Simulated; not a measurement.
# Frequency calculation, with input and output: CH$_{5}$FOSn

The run: frequency calculation of CH$_{5}$FOSn, SMILES C[O][SnH2][F]. Method and program: HF/STO-3G, RHF.

The geometry was optimised with HF/STO-3G. Figures and captions count atoms from 1; the log counts them from 0 in places.

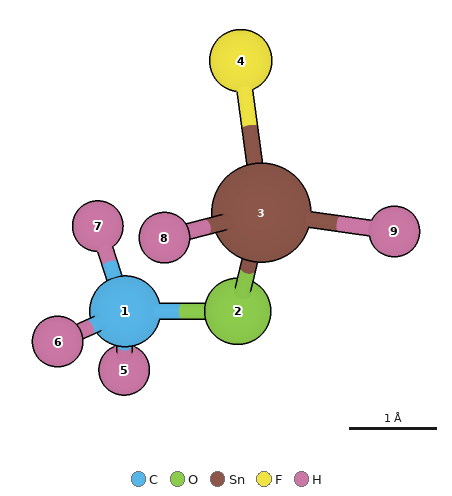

*The structure (ball-and-stick view, seen at a tilt; atoms are numbered from 1 in the order of the input). Sticks mark near contacts.*

**Summary**

| quantity | value |
| --- | --- |
| outcome | converged |
| total energy | −6175.508687 hartree |
| basis functions | 47 |
| largest force | 0.002 eV/Å |
| zero-point energy | 0.067780 hartree |
| dipole moment | 1.63 D |
| wavenumbers, lowest and highest | 54 and 3663 cm⁻¹ |
| hardware | 1 thread of Arm Neoverse N1, 112 GiB of memory available, shared host |
| wall time | 2.1 min |
| peak memory | 0.12 GiB |

**Input file**
```yaml
crystal:
  periodic: [false, false, false]
  atoms:
    - {symbol: C, position_ang: [0.505516, 1.345051, 0.056657]}
    - {symbol: O, position_ang: [0.896639, 0.059845, -0.409779]}
    - {symbol: Sn, position_ang: [-0.393316, -1.372529, -0.201044]}
    - {symbol: F, position_ang: [-0.586995, -1.579172, 1.666604]}
    - {symbol: H, position_ang: [1.323939, 2.051427, -0.116708]}
    - {symbol: H, position_ang: [-0.375917, 1.747382, -0.459579]}
    - {symbol: H, position_ang: [0.285748, 1.371884, 1.131727]}
    - {symbol: H, position_ang: [-1.837734, -0.960003, -0.834696]}
    - {symbol: H, position_ang: [0.270420, -2.709986, -0.850082]}
basis:
  gaussian:
    orbitals: STO-3G
magnetization:
  spin_polarized: false
hamiltonian:
  xc: hf
phonons:
  temperatures: {t_min: 298.15, t_max: 298.15, t_step: 1}
```

Launch command:
```bash
dft run job.yaml --threads 1 --pin off --max-ram 3480MiB --events-out events.jsonl --progress --plain --runs-dir runs
```

**Output**
```
Functional definition: HF
  name "HF"
  exchange = exact_x
  correlation = 0
699 factors; integrals over basis functions are off by at most 1.3e-5 eV
mean field evaluation 1: about -168041.0864 eV, gradient 2.5e1 eV
mean field evaluation 2: about -168041.1925 eV, gradient 2.5e1 eV
mean field evaluation 4: about -168044.1325 eV, gradient 1.9e0 eV
mean field evaluation 8: about -168044.1521 eV, gradient 7.4e-5 eV
mean field -168044.15214046 eV, -6175.5086867445 hartree, gradient 2.4e-5 eV, S^2 0.000000; 0 other end points of the search recorded, 0 dependent functions left out
the calculation of the forces begins
reference -168044.15214046 eV, -6175.5086867445 hartree; 39, 39 occupied and 8, 8 virtual orbitals, 699 factors
these checks for a lower state are left out or cut short: stability, starts, cluster_reference, orbital_swaps, neighbouring_geometries, increment
699 factors; integrals over basis functions are off by at most 1.3e-5 eV
mean field evaluation 16: about -168044.1519 eV, gradient 5.8e-4 eV
mean field -168044.15189095 eV, -6175.5086775753 hartree, gradient 2.8e-6 eV, S^2 0.000000; 0 other end points of the search recorded, 0 dependent functions left out
[... from here on the field's lines of each further geometry are left out, up to the last ...]
the calculation of the forces begins
reference -168044.15212834 eV, -6175.5086862992 hartree; 39, 39 occupied and 8, 8 virtual orbitals, 699 factors
these checks for a lower state are left out or cut short: stability, starts, cluster_reference, orbital_swaps, neighbouring_geometries, increment
699 factors; integrals over basis functions are off by at most 1.3e-5 eV
mean field evaluation 384: about -168044.0239 eV, gradient 7.3e-4 eV
mean field -168044.15212321 eV, -6175.5086861107 hartree, gradient 2.8e-6 eV, S^2 0.000000; 0 other end points of the search recorded, 0 dependent functions left out
the calculation of the forces begins
reference -168044.15212321 eV, -6175.5086861107 hartree; 39, 39 occupied and 8, 8 virtual orbitals, 699 factors
Total energy: -168044.15214046 eV, -6175.5086867445 hartree
Atom 0 at     0.505516     1.345051     0.056657 Å, force    -0.001125    -0.000622     0.000236 eV/Å
Atom 1 at     0.896639     0.059845    -0.409779 Å, force    -0.000441     0.000165     0.000827 eV/Å
Atom 2 at    -0.393316    -1.372529    -0.201044 Å, force    -0.000277     0.001227    -0.001269 eV/Å
Atom 3 at    -0.586995    -1.579172     1.666604 Å, force    -0.000013    -0.000082    -0.001210 eV/Å
Atom 4 at     1.323939     2.051427    -0.116708 Å, force     0.001158    -0.000025    -0.000557 eV/Å
Atom 5 at    -0.375917     1.747382    -0.459579 Å, force     0.000137    -0.000591    -0.000063 eV/Å
Atom 6 at     0.285748     1.371884     1.131727 Å, force     0.000022    -0.000561    -0.000120 eV/Å
Atom 7 at    -1.837734    -0.960003    -0.834696 Å, force    -0.000761     0.000405     0.001135 eV/Å
Atom 8 at     0.270420    -2.709986    -0.850082 Å, force     0.001301     0.000083     0.001021 eV/Å
Dipole moment:    -0.258340    -0.093745    -0.199052 e Å
Vibrations: 54.37 155.30 216.72 280.60 529.52 583.49 670.97 680.07 804.39 902.19 1319.89 1338.07 1356.80 1794.31 1843.21 1847.99 2288.78 2307.70 3479.83 3635.32 3662.54 cm⁻¹, zero-point energy 1.844394 eV
```

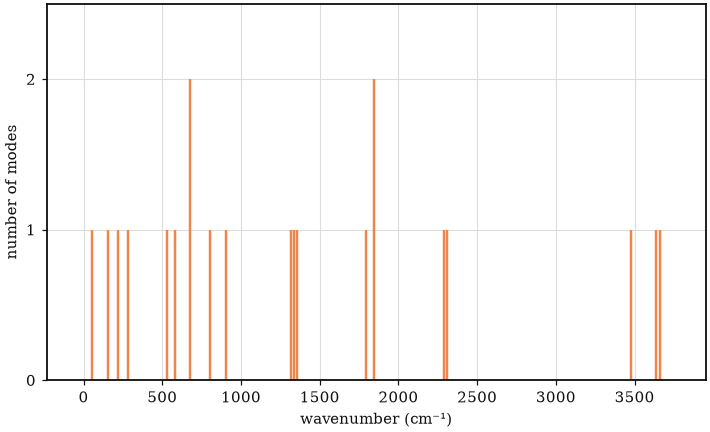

*Harmonic vibrational wavenumbers from the force constants; neighbouring modes closer than 16 cm⁻¹ are counted in one stick.*

21 modes from 54 to 3663 cm⁻¹, none imaginary.

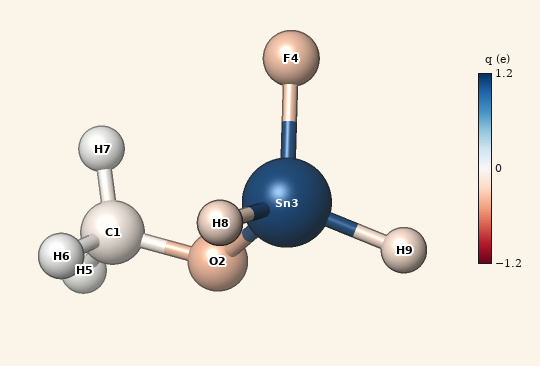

*Mulliken charges, as the colour of each atom (ball-and-stick view, seen at a tilt; atoms are numbered from 1 in the order of the input).*

By element: C −0.08, O −0.44, Sn +1.14, F −0.36 and H −0.20 to +0.06 e.
